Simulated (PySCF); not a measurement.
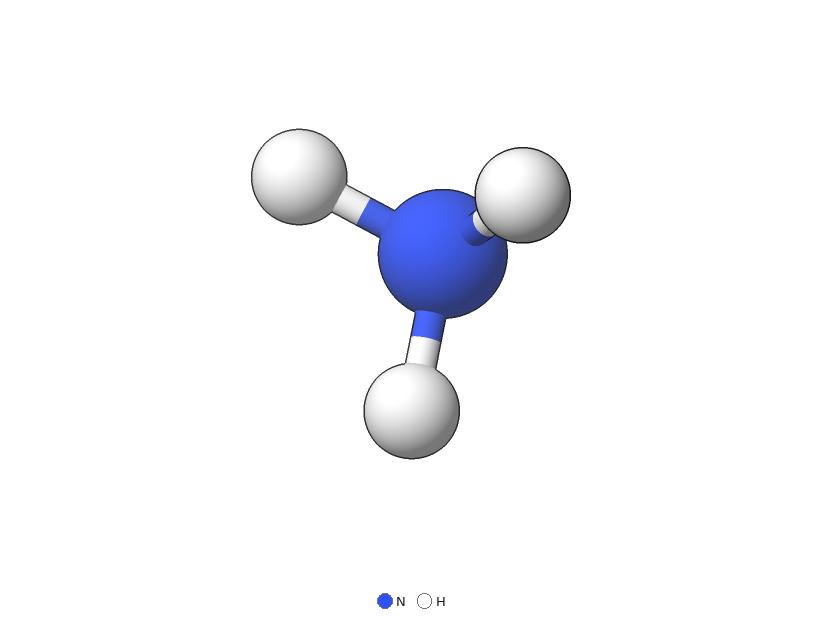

The geometry was computed by an optimisation with PBE0-D4/def2-TZVP. No frequency run is at hand to confirm it as a minimum. Method: RHF-CCSD(T), frozen core/def2-TZVPP, density fitting (PySCF 2.14.0).

**What is the T1 diagnostic?**

0.006.

A run of the CCSD(T)/def2-TZVPP calculation behind this (4 atoms in its input) took 3.1 s of wall time on 4 threads of Arm Neoverse V2. The host was shared with other jobs, which can slow a run.
